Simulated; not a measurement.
**Run report: AlSiH5SO, molecular dynamics (part 1 of 3)**

System: AlSiH5SO.
Method: RKS B3LYP-D4/def2-SVP.

It belongs to a series of runs on one base structure; here: dynamics from the highest image of the converged band. Figures and captions count atoms from 1; the log counts them from 0 in places.

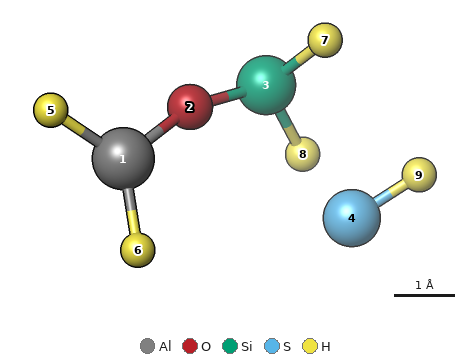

Figure 1. The structure as given in the input (ball-and-stick view, seen at a tilt; atoms are numbered from 1 in the order of the input). Sticks mark near contacts.

**Input file**
```yaml
crystal:
  periodic: [false, false, false]
  atoms:
    - { symbol: Al, position_ang: [-0.473655, 1.564599, -1.579701] }
    - { symbol: O, position_ang: [0.356956, 0.185828, -0.989724] }
    - { symbol: Si, position_ang: [0.776377, -1.12157, -0.079177] }
    - { symbol: S, position_ang: [-0.797677, -0.85736, 2.054928] }
    - { symbol: H, position_ang: [0.076876, 2.20425, -2.910932] }
    - { symbol: H, position_ang: [-1.730078, 2.079567, -0.778718] }
    - { symbol: H, position_ang: [2.012045, -0.747307, 0.697852] }
    - { symbol: H, position_ang: [-0.384046, -1.894256, 0.754664] }
    - { symbol: H, position_ang: [0.1632, -1.413751, 2.830818] }
basis:
  gaussian: { orbitals: def2-SVP }
hamiltonian:
  xc: b3lyp
  dispersion: d4
md:
  timestep: 0.5
  n_steps: 200
  ensemble: nve
  temperature: 300.0
  initial_velocities: maxwell_boltzmann
  seed: 12880
```

Launch command:
```bash
dft run input.yaml --threads 2 --pin off --max-ram 3072MiB --backend cpu --events-out ev --progress --plain --runs-dir out
```

**The program's output**
```
Engine: dft, x86_64-unknown-linux-gnu
Functional definition: B3LYP
  parameter a0 = 0.2
  parameter ax = 0.72
  parameter ac = 0.81
  exchange = (1 - a0 - ax)*slater_x + ax*b88_x + a0*exact_x
  correlation = (1 - ac)*vwn_rpa_c + ac*lyp_c
931 factors; integrals over basis functions are off by at most 2.6e-4 eV
mean field evaluation 1: about -27424.8491 eV, gradient 5.6e1 eV
mean field evaluation 2: about -27395.1637 eV, gradient 1.3e2 eV
mean field evaluation 4: about -27429.9958 eV, gradient 1.4e1 eV
mean field evaluation 8: about -27430.7435 eV, gradient 2.7e-1 eV
mean field evaluation 16: about -27430.7438 eV, gradient 5.6e-5 eV
mean field -27430.74377516 eV, -1008.0612405113 hartree, gradient 5.6e-5 eV, S^2 0.000000; 0 other end points of the search recorded, 0 dependent functions left out
the calculation of the forces begins
reference -27430.74405983 eV, -1008.0612509725 hartree; 28, 28 occupied and 65, 65 virtual orbitals, 931 factors
md step     0: t =     0.00 fs  T =   300.0 K  F+E_penalty+E_count = -27431.09554140 eV  E_kin = 0.271446 eV  conserved = -27430.82409540 eV  (26 SCF iters)
these checks for a lower state are left out or cut short: starts, cluster_reference, orbital_swaps, neighbouring_geometries, increment
931 factors; integrals over basis functions are off by at most 2.6e-4 eV
mean field -27430.74095975 eV, -1008.0611370468 hartree, gradient 3.9e-5 eV, S^2 0.000000; 0 other end points of the search recorded, 0 dependent functions left out
the calculation of the forces begins
reference -27430.74124405 eV, -1008.0611474945 hartree; 28, 28 occupied and 65, 65 virtual orbitals, 931 factors
md step     1: t =     0.50 fs  T =   297.2 K  F+E_penalty+E_count = -27431.09304466 eV  E_kin = 0.268952 eV  conserved = -27430.82409219 eV  (25 SCF iters, 3 dispersion substeps)
[... from here on the SCF iterations and repeated set-up lines of each step are left out, up to the last step ...]
md step     2: t =     1.00 fs  T =   289.1 K  F+E_penalty+E_count = -27431.08567253 eV  E_kin = 0.261628 eV  conserved = -27430.82404436 eV  (26 SCF iters, 3 dispersion substeps)
md step     3: t =     1.50 fs  T =   276.6 K  F+E_penalty+E_count = -27431.07425511 eV  E_kin = 0.250297 eV  conserved = -27430.82395860 eV  (26 SCF iters, 3 dispersion substeps)
md step     4: t =     2.00 fs  T =   261.2 K  F+E_penalty+E_count = -27431.06021019 eV  E_kin = 0.236361 eV  conserved = -27430.82384889 eV  (26 SCF iters, 3 dispersion substeps)
md step     5: t =     2.50 fs  T =   244.9 K  F+E_penalty+E_count = -27431.04532046 eV  E_kin = 0.221587 eV  conserved = -27430.82373395 eV  (26 SCF iters, 3 dispersion substeps)
md step     6: t =     3.00 fs  T =   229.7 K  F+E_penalty+E_count = -27431.03143796 eV  E_kin = 0.207805 eV  conserved = -27430.82363284 eV  (26 SCF iters, 3 dispersion substeps)
md step     7: t =     3.50 fs  T =   217.3 K  F+E_penalty+E_count = -27431.02017131 eV  E_kin = 0.196606 eV  conserved = -27430.82356484 eV  (26 SCF iters, 3 dispersion substeps)
md step     8: t =     4.00 fs  T =   208.9 K  F+E_penalty+E_count = -27431.01260056 eV  E_kin = 0.189059 eV  conserved = -27430.82354129 eV  (26 SCF iters, 3 dispersion substeps)
md step     9: t =     4.50 fs  T =   205.0 K  F+E_penalty+E_count = -27431.00909346 eV  E_kin = 0.185528 eV  conserved = -27430.82356571 eV  (26 SCF iters, 3 dispersion substeps)
md step    10: t =     5.00 fs  T =   205.1 K  F+E_penalty+E_count = -27431.00925428 eV  E_kin = 0.185623 eV  conserved = -27430.82363142 eV  (25 SCF iters, 3 dispersion substeps)
md step    11: t =     5.50 fs  T =   208.1 K  F+E_penalty+E_count = -27431.01202684 eV  E_kin = 0.188303 eV  conserved = -27430.82372425 eV  (26 SCF iters, 3 dispersion substeps)
md step    12: t =     6.00 fs  T =   212.3 K  F+E_penalty+E_count = -27431.01592516 eV  E_kin = 0.192102 eV  conserved = -27430.82382310 eV  (26 SCF iters, 3 dispersion substeps)
md step    13: t =     6.50 fs  T =   216.0 K  F+E_penalty+E_count = -27431.01935169 eV  E_kin = 0.195444 eV  conserved = -27430.82390741 eV  (26 SCF iters, 3 dispersion substeps)
md step    14: t =     7.00 fs  T =   217.7 K  F+E_penalty+E_count = -27431.02092551 eV  E_kin = 0.196965 eV  conserved = -27430.82396043 eV  (25 SCF iters, 3 dispersion substeps)
md step    15: t =     7.50 fs  T =   216.4 K  F+E_penalty+E_count = -27431.01975554 eV  E_kin = 0.195784 eV  conserved = -27430.82397163 eV  (26 SCF iters, 3 dispersion substeps)
md step    16: t =     8.00 fs  T =   211.8 K  F+E_penalty+E_count = -27431.01560350 eV  E_kin = 0.191663 eV  conserved = -27430.82394022 eV  (26 SCF iters, 3 dispersion substeps)
md step    17: t =     8.50 fs  T =   204.5 K  F+E_penalty+E_count = -27431.00889859 eV  E_kin = 0.185023 eV  conserved = -27430.82387524 eV  (26 SCF iters, 3 dispersion substeps)
md step    18: t =     9.00 fs  T =   195.4 K  F+E_penalty+E_count = -27431.00060221 eV  E_kin = 0.176810 eV  conserved = -27430.82379267 eV  (26 SCF iters, 3 dispersion substeps)
md step    19: t =     9.50 fs  T =   185.9 K  F+E_penalty+E_count = -27430.99196079 eV  E_kin = 0.168249 eV  conserved = -27430.82371160 eV  (26 SCF iters, 3 dispersion substeps)
md step    20: t =    10.00 fs  T =   177.5 K  F+E_penalty+E_count = -27430.98421310 eV  E_kin = 0.160565 eV  conserved = -27430.82364832 eV  (27 SCF iters, 3 dispersion substeps)
md step    21: t =    10.50 fs  T =   171.0 K  F+E_penalty+E_count = -27430.97833776 eV  E_kin = 0.154726 eV  conserved = -27430.82361213 eV  (26 SCF iters, 3 dispersion substeps)
md step    22: t =    11.00 fs  T =   167.2 K  F+E_penalty+E_count = -27430.97490777 eV  E_kin = 0.151305 eV  conserved = -27430.82360303 eV  (25 SCF iters, 3 dispersion substeps)
md step    23: t =    11.50 fs  T =   166.3 K  F+E_penalty+E_count = -27430.97408136 eV  E_kin = 0.150467 eV  conserved = -27430.82361420 eV  (26 SCF iters, 3 dispersion substeps)
md step    24: t =    12.00 fs  T =   168.1 K  F+E_penalty+E_count = -27430.97570239 eV  E_kin = 0.152067 eV  conserved = -27430.82363562 eV  (26 SCF iters, 3 dispersion substeps)
md step    25: t =    12.50 fs  T =   172.2 K  F+E_penalty+E_count = -27430.97945231 eV  E_kin = 0.155794 eV  conserved = -27430.82365812 eV  (26 SCF iters, 3 dispersion substeps)
md step    26: t =    13.00 fs  T =   178.3 K  F+E_penalty+E_count = -27430.98498902 eV  E_kin = 0.161312 eV  conserved = -27430.82367678 eV  (26 SCF iters, 3 dispersion substeps)
md step    27: t =    13.50 fs  T =   186.0 K  F+E_penalty+E_count = -27430.99202651 eV  E_kin = 0.168335 eV  conserved = -27430.82369121 eV  (26 SCF iters, 3 dispersion substeps)
md step    28: t =    14.00 fs  T =   195.2 K  F+E_penalty+E_count = -27431.00034500 eV  E_kin = 0.176641 eV  conserved = -27430.82370445 eV  (26 SCF iters, 3 dispersion substeps)
md step    29: t =    14.50 fs  T =   205.6 K  F+E_penalty+E_count = -27431.00974700 eV  E_kin = 0.186026 eV  conserved = -27430.82372095 eV  (26 SCF iters, 3 dispersion substeps)
md step    30: t =    15.00 fs  T =   216.9 K  F+E_penalty+E_count = -27431.01998967 eV  E_kin = 0.196245 eV  conserved = -27430.82374449 eV  (26 SCF iters, 3 dispersion substeps)
md step    31: t =    15.50 fs  T =   228.7 K  F+E_penalty+E_count = -27431.03072530 eV  E_kin = 0.206948 eV  conserved = -27430.82377710 eV  (26 SCF iters, 3 dispersion substeps)
md step    32: t =    16.00 fs  T =   240.6 K  F+E_penalty+E_count = -27431.04147274 eV  E_kin = 0.217655 eV  conserved = -27430.82381778 eV  (26 SCF iters, 3 dispersion substeps)
md step    33: t =    16.50 fs  T =   251.7 K  F+E_penalty+E_count = -27431.05163417 eV  E_kin = 0.227772 eV  conserved = -27430.82386263 eV  (26 SCF iters, 3 dispersion substeps)
md step    34: t =    17.00 fs  T =   261.5 K  F+E_penalty+E_count = -27431.06055832 eV  E_kin = 0.236653 eV  conserved = -27430.82390505 eV  (26 SCF iters, 3 dispersion substeps)
md step    35: t =    17.50 fs  T =   269.3 K  F+E_penalty+E_count = -27431.06764381 eV  E_kin = 0.243707 eV  conserved = -27430.82393678 eV  (25 SCF iters, 3 dispersion substeps)
md step    36: t =    18.00 fs  T =   274.7 K  F+E_penalty+E_count = -27431.07246775 eV  E_kin = 0.248518 eV  conserved = -27430.82395017 eV  (25 SCF iters, 3 dispersion substeps)
md step    37: t =    18.50 fs  T =   277.4 K  F+E_penalty+E_count = -27431.07491288 eV  E_kin = 0.250975 eV  conserved = -27430.82393754 eV  (25 SCF iters, 3 dispersion substeps)
md step    38: t =    19.00 fs  T =   277.8 K  F+E_penalty+E_count = -27431.07527402 eV  E_kin = 0.251378 eV  conserved = -27430.82389586 eV  (25 SCF iters, 3 dispersion substeps)
md step    39: t =    19.50 fs  T =   276.8 K  F+E_penalty+E_count = -27431.07430496 eV  E_kin = 0.250478 eV  conserved = -27430.82382680 eV  (25 SCF iters, 3 dispersion substeps)
md step    40: t =    20.00 fs  T =   275.7 K  F+E_penalty+E_count = -27431.07318496 eV  E_kin = 0.249447 eV  conserved = -27430.82373774 eV  (25 SCF iters, 3 dispersion substeps)
md step    41: t =    20.50 fs  T =   276.0 K  F+E_penalty+E_count = -27431.07338822 eV  E_kin = 0.249745 eV  conserved = -27430.82364291 eV  (25 SCF iters, 3 dispersion substeps)
md step    42: t =    21.00 fs  T =   279.5 K  F+E_penalty+E_count = -27431.07645585 eV  E_kin = 0.252894 eV  conserved = -27430.82356187 eV  (27 SCF iters, 3 dispersion substeps)
md step    43: t =    21.50 fs  T =   287.6 K  F+E_penalty+E_count = -27431.08369662 eV  E_kin = 0.260182 eV  conserved = -27430.82351431 eV  (24 SCF iters, 3 dispersion substeps)
md step    44: t =    22.00 fs  T =   301.0 K  F+E_penalty+E_count = -27431.09587683 eV  E_kin = 0.272360 eV  conserved = -27430.82351665 eV  (25 SCF iters, 3 dispersion substeps)
md step    45: t =    22.50 fs  T =   319.8 K  F+E_penalty+E_count = -27431.11296798 eV  E_kin = 0.289394 eV  conserved = -27430.82357443 eV  (25 SCF iters, 3 dispersion substeps)
md step    46: t =    23.00 fs  T =   343.0 K  F+E_penalty+E_count = -27431.13404007 eV  E_kin = 0.310359 eV  conserved = -27430.82368152 eV  (24 SCF iters, 3 dispersion substeps)
md step    47: t =    23.50 fs  T =   368.6 K  F+E_penalty+E_count = -27431.15735353 eV  E_kin = 0.333533 eV  conserved = -27430.82382023 eV  (24 SCF iters, 3 dispersion substeps)
md step    48: t =    24.00 fs  T =   394.2 K  F+E_penalty+E_count = -27431.18066192 eV  E_kin = 0.356699 eV  conserved = -27430.82396297 eV  (25 SCF iters, 3 dispersion substeps)
md step    49: t =    24.50 fs  T =   417.3 K  F+E_penalty+E_count = -27431.20166432 eV  E_kin = 0.377583 eV  conserved = -27430.82408135 eV  (25 SCF iters, 3 dispersion substeps)
md step    50: t =    25.00 fs  T =   435.8 K  F+E_penalty+E_count = -27431.21846859 eV  E_kin = 0.394315 eV  conserved = -27430.82415393 eV  (25 SCF iters, 3 dispersion substeps)
md step    51: t =    25.50 fs  T =   448.5 K  F+E_penalty+E_count = -27431.22993911 eV  E_kin = 0.405770 eV  conserved = -27430.82416905 eV  (25 SCF iters, 3 dispersion substeps)
md step    52: t =    26.00 fs  T =   455.1 K  F+E_penalty+E_count = -27431.23586901 eV  E_kin = 0.411742 eV  conserved = -27430.82412728 eV  (25 SCF iters, 3 dispersion substeps)
md step    53: t =    26.50 fs  T =   456.4 K  F+E_penalty+E_count = -27431.23696362 eV  E_kin = 0.412924 eV  conserved = -27430.82403942 eV  (25 SCF iters, 3 dispersion substeps)
md step    54: t =    27.00 fs  T =   454.0 K  F+E_penalty+E_count = -27431.23466743 eV  E_kin = 0.410744 eV  conserved = -27430.82392306 eV  (25 SCF iters, 3 dispersion substeps)
md step    55: t =    27.50 fs  T =   449.9 K  F+E_penalty+E_count = -27431.23088667 eV  E_kin = 0.407089 eV  conserved = -27430.82379814 eV  (25 SCF iters, 3 dispersion substeps)
md step    56: t =    28.00 fs  T =   446.5 K  F+E_penalty+E_count = -27431.22766908 eV  E_kin = 0.403985 eV  conserved = -27430.82368395 eV  (24 SCF iters, 3 dispersion substeps)
md step    57: t =    28.50 fs  T =   445.7 K  F+E_penalty+E_count = -27431.22689280 eV  E_kin = 0.403296 eV  conserved = -27430.82359655 eV  (25 SCF iters, 3 dispersion substeps)
md step    58: t =    29.00 fs  T =   449.2 K  F+E_penalty+E_count = -27431.23000575 eV  E_kin = 0.406458 eV  conserved = -27430.82354729 eV  (24 SCF iters, 3 dispersion substeps)
md step    59: t =    29.50 fs  T =   457.9 K  F+E_penalty+E_count = -27431.23784129 eV  E_kin = 0.414300 eV  conserved = -27430.82354160 eV  (24 SCF iters, 3 dispersion substeps)
md step    60: t =    30.00 fs  T =   471.9 K  F+E_penalty+E_count = -27431.25052653 eV  E_kin = 0.426948 eV  conserved = -27430.82357887 eV  (25 SCF iters, 3 dispersion substeps)
md step    61: t =    30.50 fs  T =   490.5 K  F+E_penalty+E_count = -27431.26748966 eV  E_kin = 0.443837 eV  conserved = -27430.82365241 eV  (24 SCF iters, 3 dispersion substeps)
md step    62: t =    31.00 fs  T =   512.6 K  F+E_penalty+E_count = -27431.28756701 eV  E_kin = 0.463818 eV  conserved = -27430.82374949 eV  (24 SCF iters, 3 dispersion substeps)
md step    63: t =    31.50 fs  T =   536.4 K  F+E_penalty+E_count = -27431.30920315 eV  E_kin = 0.485350 eV  conserved = -27430.82385298 eV  (24 SCF iters, 3 dispersion substeps)
md step    64: t =    32.00 fs  T =   560.1 K  F+E_penalty+E_count = -27431.33072187 eV  E_kin = 0.506778 eV  conserved = -27430.82394365 eV  (25 SCF iters, 3 dispersion substeps)
md step    65: t =    32.50 fs  T =   582.0 K  F+E_penalty+E_count = -27431.35062946 eV  E_kin = 0.526626 eV  conserved = -27430.82400365 eV  (24 SCF iters, 3 dispersion substeps)
md step    66: t =    33.00 fs  T =   601.1 K  F+E_penalty+E_count = -27431.36789310 eV  E_kin = 0.543872 eV  conserved = -27430.82402144 eV  (24 SCF iters, 3 dispersion substeps)
md step    67: t =    33.50 fs  T =   616.8 K  F+E_penalty+E_count = -27431.38212319 eV  E_kin = 0.558128 eV  conserved = -27430.82399504 eV  (24 SCF iters, 3 dispersion substeps)
md step    68: t =    34.00 fs  T =   629.6 K  F+E_penalty+E_count = -27431.39360317 eV  E_kin = 0.569668 eV  conserved = -27430.82393545 eV  (24 SCF iters, 3 dispersion substeps)
md step    69: t =    34.50 fs  T =   640.2 K  F+E_penalty+E_count = -27431.40313654 eV  E_kin = 0.579274 eV  conserved = -27430.82386246 eV  (24 SCF iters, 3 dispersion substeps)
md step    70: t =    35.00 fs  T =   649.8 K  F+E_penalty+E_count = -27431.41175363 eV  E_kin = 0.587953 eV  conserved = -27430.82380027 eV  (24 SCF iters, 3 dispersion substeps)
md step    71: t =    35.50 fs  T =   659.4 K  F+E_penalty+E_count = -27431.42036377 eV  E_kin = 0.596596 eV  conserved = -27430.82376815 eV  (24 SCF iters, 3 dispersion substeps)
md step    72: t =    36.00 fs  T =   669.4 K  F+E_penalty+E_count = -27431.42947782 eV  E_kin = 0.605704 eV  conserved = -27430.82377390 eV  (24 SCF iters, 3 dispersion substeps)
md step    73: t =    36.50 fs  T =   680.0 K  F+E_penalty+E_count = -27431.43909672 eV  E_kin = 0.615284 eV  conserved = -27430.82381224 eV  (24 SCF iters, 3 dispersion substeps)
md step    74: t =    37.00 fs  T =   690.7 K  F+E_penalty+E_count = -27431.44879211 eV  E_kin = 0.624923 eV  conserved = -27430.82386889 eV  (24 SCF iters, 3 dispersion substeps)
md step    75: t =    37.50 fs  T =   700.7 K  F+E_penalty+E_count = -27431.45792086 eV  E_kin = 0.633995 eV  conserved = -27430.82392568 eV  (24 SCF iters, 3 dispersion substeps)
md step    76: t =    38.00 fs  T =   709.4 K  F+E_penalty+E_count = -27431.46587567 eV  E_kin = 0.641906 eV  conserved = -27430.82396963 eV  (24 SCF iters, 3 dispersion substeps)
md step    77: t =    38.50 fs  T =   716.5 K  F+E_penalty+E_count = -27431.47226679 eV  E_kin = 0.648271 eV  conserved = -27430.82399611 eV  (24 SCF iters, 3 dispersion substeps)
md step    78: t =    39.00 fs  T =   721.7 K  F+E_penalty+E_count = -27431.47698815 eV  E_kin = 0.652982 eV  conserved = -27430.82400637 eV  (24 SCF iters, 3 dispersion substeps)
md step    79: t =    39.50 fs  T =   725.2 K  F+E_penalty+E_count = -27431.48018201 eV  E_kin = 0.656178 eV  conserved = -27430.82400434 eV  (24 SCF iters, 3 dispersion substeps)
md step    80: t =    40.00 fs  T =   727.4 K  F+E_penalty+E_count = -27431.48214977 eV  E_kin = 0.658153 eV  conserved = -27430.82399657 eV  (24 SCF iters, 3 dispersion substeps)
md step    81: t =    40.50 fs  T =   728.6 K  F+E_penalty+E_count = -27431.48324588 eV  E_kin = 0.659258 eV  conserved = -27430.82398804 eV  (24 SCF iters, 3 dispersion substeps)
md step    82: t =    41.00 fs  T =   729.2 K  F+E_penalty+E_count = -27431.48379052 eV  E_kin = 0.659808 eV  conserved = -27430.82398224 eV  (24 SCF iters, 3 dispersion substeps)
md step    83: t =    41.50 fs  T =   729.5 K  F+E_penalty+E_count = -27431.48400521 eV  E_kin = 0.660023 eV  conserved = -27430.82398173 eV  (24 SCF iters, 3 dispersion substeps)
md step    84: t =    42.00 fs  T =   729.4 K  F+E_penalty+E_count = -27431.48396930 eV  E_kin = 0.659981 eV  conserved = -27430.82398834 eV  (24 SCF iters, 3 dispersion substeps)
md step    85: t =    42.50 fs  T =   729.0 K  F+E_penalty+E_count = -27431.48359585 eV  E_kin = 0.659594 eV  conserved = -27430.82400168 eV  (24 SCF iters, 3 dispersion substeps)
md step    86: t =    43.00 fs  T =   727.9 K  F+E_penalty+E_count = -27431.48263645 eV  E_kin = 0.658617 eV  conserved = -27430.82401993 eV  (24 SCF iters, 3 dispersion substeps)
md step    87: t =    43.50 fs  T =   725.8 K  F+E_penalty+E_count = -27431.48071777 eV  E_kin = 0.656679 eV  conserved = -27430.82403887 eV  (24 SCF iters, 3 dispersion substeps)
md step    88: t =    44.00 fs  T =   722.1 K  F+E_penalty+E_count = -27431.47741754 eV  E_kin = 0.653366 eV  conserved = -27430.82405162 eV  (24 SCF iters, 3 dispersion substeps)
md step    89: t =    44.50 fs  T =   716.5 K  F+E_penalty+E_count = -27431.47237899 eV  E_kin = 0.648330 eV  conserved = -27430.82404945 eV  (24 SCF iters, 3 dispersion substeps)
md step    90: t =    45.00 fs  T =   708.9 K  F+E_penalty+E_count = -27431.46544868 eV  E_kin = 0.641424 eV  conserved = -27430.82402460 eV  (24 SCF iters, 3 dispersion substeps)
md step    91: t =    45.50 fs  T =   699.4 K  F+E_penalty+E_count = -27431.45680084 eV  E_kin = 0.632828 eV  conserved = -27430.82397278 eV  (29 SCF iters, 3 dispersion substeps)
md step    92: t =    46.00 fs  T =   688.7 K  F+E_penalty+E_count = -27431.44700447 eV  E_kin = 0.623108 eV  conserved = -27430.82389621 eV  (29 SCF iters, 3 dispersion substeps)
md step    93: t =    46.50 fs  T =   677.7 K  F+E_penalty+E_count = -27431.43699308 eV  E_kin = 0.613189 eV  conserved = -27430.82380450 eV  (29 SCF iters, 3 dispersion substeps)
md step    94: t =    47.00 fs  T =   667.8 K  F+E_penalty+E_count = -27431.42792093 eV  E_kin = 0.604207 eV  conserved = -27430.82371438 eV  (29 SCF iters, 3 dispersion substeps)
md step    95: t =    47.50 fs  T =   660.1 K  F+E_penalty+E_count = -27431.42091638 eV  E_kin = 0.597270 eV  conserved = -27430.82364649 eV  (29 SCF iters, 3 dispersion substeps)
md step    96: t =    48.00 fs  T =   655.6 K  F+E_penalty+E_count = -27431.41678199 eV  E_kin = 0.593162 eV  conserved = -27430.82361991 eV  (28 SCF iters, 3 dispersion substeps)
md step    97: t =    48.50 fs  T =   654.4 K  F+E_penalty+E_count = -27431.41572359 eV  E_kin = 0.592077 eV  conserved = -27430.82364610 eV  (28 SCF iters, 3 dispersion substeps)
md step    98: t =    49.00 fs  T =   655.9 K  F+E_penalty+E_count = -27431.41719756 eV  E_kin = 0.593474 eV  conserved = -27430.82372362 eV  (28 SCF iters, 3 dispersion substeps)
md step    99: t =    49.50 fs  T =   658.8 K  F+E_penalty+E_count = -27431.41994423 eV  E_kin = 0.596107 eV  conserved = -27430.82383710 eV  (28 SCF iters, 3 dispersion substeps)
md step   100: t =    50.00 fs  T =   661.2 K  F+E_penalty+E_count = -27431.42222307 eV  E_kin = 0.598261 eV  conserved = -27430.82396189 eV  (28 SCF iters, 3 dispersion substeps)
md step   101: t =    50.50 fs  T =   661.0 K  F+E_penalty+E_count = -27431.42219450 eV  E_kin = 0.598125 eV  conserved = -27430.82406946 eV  (29 SCF iters, 3 dispersion substeps)
md step   102: t =    51.00 fs  T =   656.7 K  F+E_penalty+E_count = -27431.41834863 eV  E_kin = 0.594214 eV  conserved = -27430.82413492 eV  (29 SCF iters, 3 dispersion substeps)
```

The B3LYP-D4/def2-SVP dynamics run behind this (9 atoms in its input) took 6.1 min (wall time) on 2 threads of Intel Xeon Platinum 8375C (Ice Lake), with a peak memory of 0.24 GiB. The host was shared, and the program was a development build.
